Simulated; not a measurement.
# Layer-resolved density of states of two layers of puckered SnTe

The density of states of two layers of puckered SnTe, projected onto the atoms of each layer (r²SCAN-D4, 14 × 14 k-points in the plane). Symbols along the top name the layers, the dashed line is the valence edge. The brightest or darkest 1 % of values share one colour.

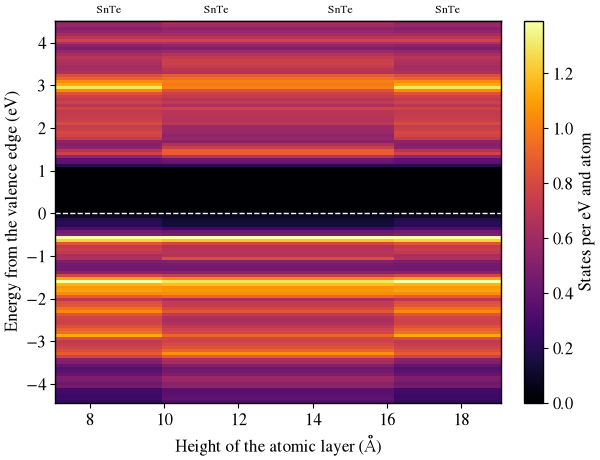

On this mesh of k-points the gap is 1.01 eV, and no layer has states in it. Spin–orbit coupling is left out. Whether such a sheet can be made isn't tested here.

Unless a measurement is named, the values are calculated.

Run time: 4.5 min on 4 threads of Arm Neoverse V2, shared host (SCF and DOS, r2SCAN-D4, SnTe, 8 atoms, k-mesh 14×14×1, cutoff 500 eV).
